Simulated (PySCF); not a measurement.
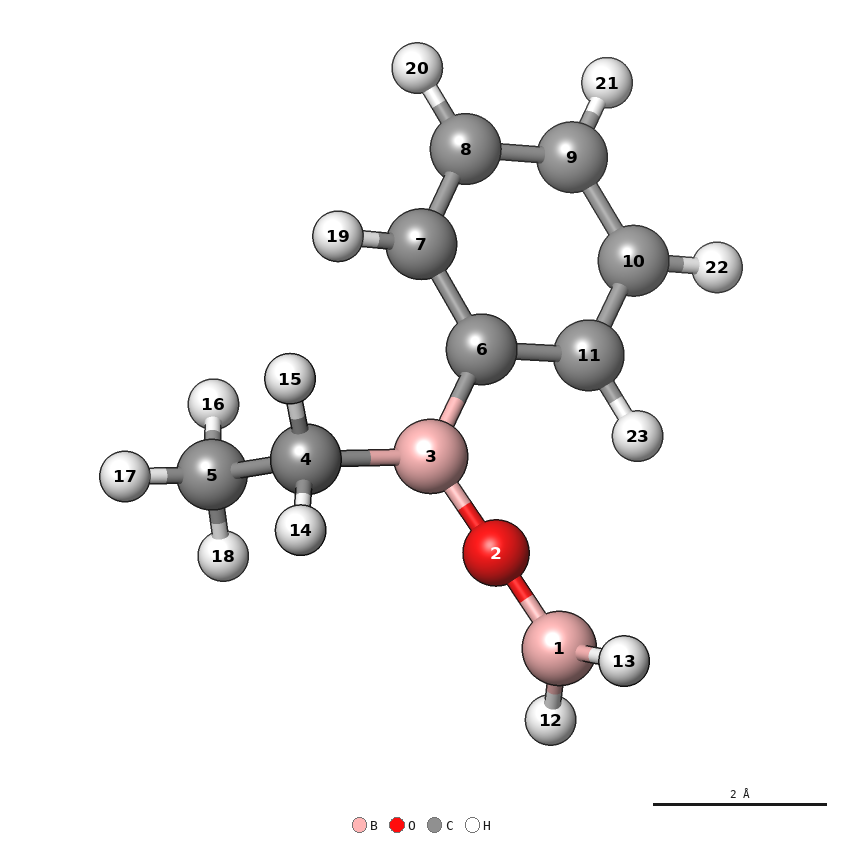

The computed structure is the end point of a PBE0-D3(BJ)/def2-SVP optimisation. No frequency run is at hand to confirm it as a minimum.

Give the bond lengths. Leave out bonds to hydrogen.

| bond | length (Å) | order |
| --- | --- | --- |
| B1–O2 | 1.329 | single |
| O2–B3 | 1.352 | single |
| B3–C4 | 1.580 | single |
| B3–C6 | 1.569 | single |
| C4–C5 | 1.533 | single |
| C6–C7 | 1.405 | aromatic |
| C6–C11 | 1.405 | aromatic |
| C7–C8 | 1.393 | aromatic |
| C8–C9 | 1.394 | aromatic |
| C9–C10 | 1.395 | aromatic |
| C10–C11 | 1.392 | aromatic |

Cost: the PBE0-D3(BJ)/def2-SVP geometry optimisation behind this (23 atoms in its input) took 5.2 min (wall time) on one thread (processor not recorded).
